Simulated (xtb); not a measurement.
**C3H7NOS (3-sulfanylpropanamide) at GFN1-xTB**

What is the vertical ionisation energy of C3H7NOS (3-sulfanylpropanamide) at GFN1-xTB? 

Program for the calculation: xtb 6.7.1.

17 further runs of the same task are left out: 17 set aside as unsound or not needed.

## (1) The system as given

C3H7NOS has 13 atoms, charge 0, and is taken as a singlet. As SMILES, `NC(=O)CCS`. The coordinates come from a GFN2-xTB relaxation. This is one conformer, not always the lowest.

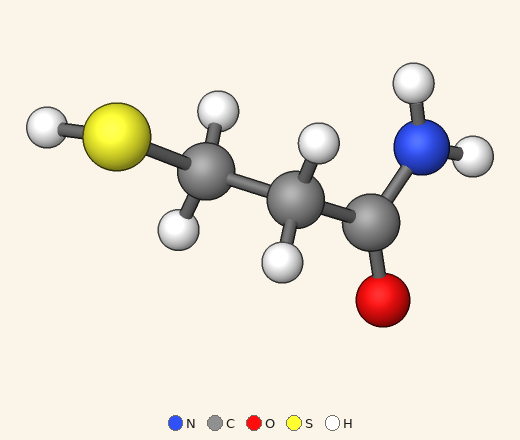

Viewed from a chosen angle; nitrogen blue, carbon grey, oxygen red, sulfur yellow, hydrogen white.

## (2) Energy and forces at GFN1-xTB

Contents of coord:

```
$coord
      2.594386099237     -2.826633439954     -1.015141976888  n
      0.078083483470     -2.591003489474     -0.623004908767  c
     -1.460361451850     -3.868420555199     -1.723260150307  o
     -0.624308819793     -0.516877889608      1.244271269499  c
     -0.897544320152      1.968527704023     -0.178616913300  c
     -1.557531169178      4.526857828802      2.079171168620  s
      3.210625788478     -4.155394364485     -2.229555573617  h
      3.875204671986     -1.814968559136     -0.047999043565  h
     -2.424348542544     -1.002197352934      2.123995472296  h
      0.813054665120     -0.336522428273      2.712097139540  h
     -2.463352489756      1.869147007129     -1.510439194152  h
      0.840323413099      2.450880297333     -1.177696218128  h
     -1.984231328118      6.296586344514      0.346197826031  h
$end
```

Command:

```bash
$ xtb --grad --json --gfn 1 -P 1 -- coord | tee out.txt
```

Output:

```text
* xtb version 6.7.1
[...]
          :  # basis functions                  44          :
[...]
          :  # electrons                        36          :
[...]
          :  Hamiltonian                  GFN1-xTB          :
[...]
          :  net charge                          0          :
          :  unpaired electrons                  0          :
[...]
   *** convergence criteria satisfied after 10 iterations ***
[...]
         ::                     SUMMARY                     ::
         :::::::::::::::::::::::::::::::::::::::::::::::::::::
         :: total energy             -21.728241681628 Eh    ::
         :: gradient norm              0.015620958156 Eh/a0 ::
         :: HOMO-LUMO gap              4.349810189981 eV    ::
         ::.................................................::
         :: SCC energy               -21.932187961361 Eh    ::
         :: -> electrostatic           0.075802885734 Eh    ::
         :: repulsion energy           0.208833760570 Eh    ::
         :: dispersion energy         -0.004887480837 Eh    ::
         :: halogen bond corr.         0.000000000000 Eh    ::
         :: add. restraining           0.000000000000 Eh    ::
         :: total charge              -0.000000000000 e     ::
         :::::::::::::::::::::::::::::::::::::::::::::::::::::
[...]
        18        2.0000           -0.4017469             -10.9321 (HOMO)
        19                         -0.2418943              -6.5823 (LUMO)
[...]
     #   Z sym  total        # sym  WBO       # sym  WBO       # sym  WBO
 ---------------------------------------------------------------------------
     1   7 n    3.248 --     2 c    1.221     8 h    0.925     7 h    0.911
                             3 o    0.162
     2   6 c    3.890 --     3 o    1.669     1 n    1.221     4 c    0.960
     3   8 o    1.939 --     2 c    1.669     1 n    0.162
     4   6 c    3.996 --     5 c    1.001    10 h    0.976     9 h    0.973
                             2 c    0.960
     5   6 c    3.987 --     4 c    1.001    12 h    0.988    11 h    0.986
                             6 s    0.979
     6  16 s    2.006 --     5 c    0.979    13 h    0.978
     7   1 h    0.947 --     1 n    0.911
     8   1 h    0.954 --     1 n    0.925
     9   1 h    1.007 --     4 c    0.973
    10   1 h    1.004 --     4 c    0.976
[...]
          | TOTAL ENERGY              -21.728241681628 Eh   |
          | GRADIENT NORM               0.015620958156 Eh/α |
          | HOMO-LUMO GAP               4.349810189981 eV   |
           -------------------------------------------------
[...]
```

Standard error:

```text
normal termination of xtb
```

Wall time 0.043 s (1 thread of Intel Xeon Platinum 8488C (Sapphire Rapids), shared host).

## (3) The doublet cation

Contents of struc.xyz:

```xyz
13
C3H7NOS
N      1.372890    -1.495790    -0.537190
C      0.041320    -1.371100    -0.329680
O     -0.772790    -2.047080    -0.911910
C     -0.330370    -0.273520     0.658440
C     -0.474960     1.041700    -0.094520
S     -0.824210     2.395510     1.100250
H      1.698990    -2.198940    -1.179830
H      2.050670    -0.960440    -0.025400
H     -1.282910    -0.530340     1.123970
H      0.430250    -0.178080     1.435180
H     -1.303550     0.989110    -0.799290
H      0.444680     1.296950    -0.623210
H     -1.050010     3.332010     0.183200
```

Command:

```bash
$ xtb -c 1 --uhf 1 --gfn 1 --grad -- struc.xyz > struc.out 2> xtb.err
```

Output:

```text
* xtb version 6.7.1
[...]
          :  # basis functions                  44          :
[...]
          :  # electrons                        35          :
[...]
          :  Hamiltonian                  GFN1-xTB          :
[...]
          :  net charge                          1          :
          :  unpaired electrons                  1          :
[...]
   *** convergence criteria satisfied after 21 iterations ***
[...]
         ::                     SUMMARY                     ::
         :::::::::::::::::::::::::::::::::::::::::::::::::::::
         :: total energy             -21.191890992182 Eh    ::
         :: gradient norm              0.037232190153 Eh/a0 ::
         :: HOMO-LUMO gap              5.408753818967 eV    ::
         ::.................................................::
         :: SCC energy               -21.395837271920 Eh    ::
         :: -> electrostatic           0.159320671914 Eh    ::
         :: repulsion energy           0.208833760575 Eh    ::
         :: dispersion energy         -0.004887480837 Eh    ::
         :: halogen bond corr.         0.000000000000 Eh    ::
         :: add. restraining           0.000000000000 Eh    ::
         :: total charge               1.000000000058 e     ::
         :::::::::::::::::::::::::::::::::::::::::::::::::::::
[...]
        18        1.3674           -0.6546257             -17.8133 (HOMO)
        19                         -0.4558576             -12.4045 (LUMO)
[...]
     #   Z sym  total        # sym  WBO       # sym  WBO       # sym  WBO
 ---------------------------------------------------------------------------
     1   7 N    3.245 --     2 C    1.258     8 H    0.906     7 H    0.879
                             3 O    0.138
     2   6 C    3.857 --     3 O    1.672     1 N    1.258     4 C    0.890
     3   8 O    1.912 --     2 C    1.672     1 N    0.138
     4   6 C    3.886 --     5 C    1.005    10 H    0.962     9 H    0.960
                             2 C    0.890
     5   6 C    3.924 --     4 C    1.005     6 S    0.999    12 H    0.942
                            11 H    0.940
     6  16 S    2.057 --     5 C    0.999    13 H    0.934
     7   1 H    0.907 --     1 N    0.879
     8   1 H    0.931 --     1 N    0.906
     9   1 H    0.988 --     4 C    0.960
    10   1 H    0.988 --     4 C    0.962
[...]
          | TOTAL ENERGY              -21.191890992182 Eh   |
          | GRADIENT NORM               0.037232190153 Eh/α |
          | HOMO-LUMO GAP               5.408753818967 eV   |
           -------------------------------------------------
[...]
```

Standard error:

```text
normal termination of xtb
```

Wall time 0.042 s (1 thread of Intel Xeon Platinum 8488C (Sapphire Rapids), shared host).

## (4) Results

At GFN1-xTB:

| quantity | value |
| --- | --- |
| singlet C3H7NOS: total energy | -21.72824 Eh |
| singlet C3H7NOS: dipole moment | 4.71 D |
| singlet C3H7NOS: HOMO energy | -10.93 eV |
| singlet C3H7NOS: LUMO energy | -6.58 eV |
| singlet C3H7NOS: HOMO–LUMO gap | 4.35 eV |
| singlet C3H7NOS: dispersion energy | -12.83 kJ/mol |
| singlet C3H7NOS: largest force on an atom | 0.587 eV/Å |
| doublet cation: total energy | -21.19189 Eh |
| doublet cation: HOMO energy (partly filled) | -17.81 eV |
| doublet cation: LUMO energy | -12.40 eV |
| doublet cation: dispersion energy | -12.83 kJ/mol |
| doublet cation: largest force on an atom | 1.173 eV/Å |
| vertical ionisation energy (to the doublet cation) | 14.595 eV |

**Reading.** The vertical ionisation energy comes to 14.59 eV (1408 kJ/mol). The largest force (singlet C3H7NOS) is 0.59 eV/Å: the shape isn't a stationary point for this species at this level. No empirical shift is applied, and without it xTB methods put this difference several eV too high. Mulliken charges (singlet C3H7NOS) run from -0.55 on O3 to +0.49 on C2.
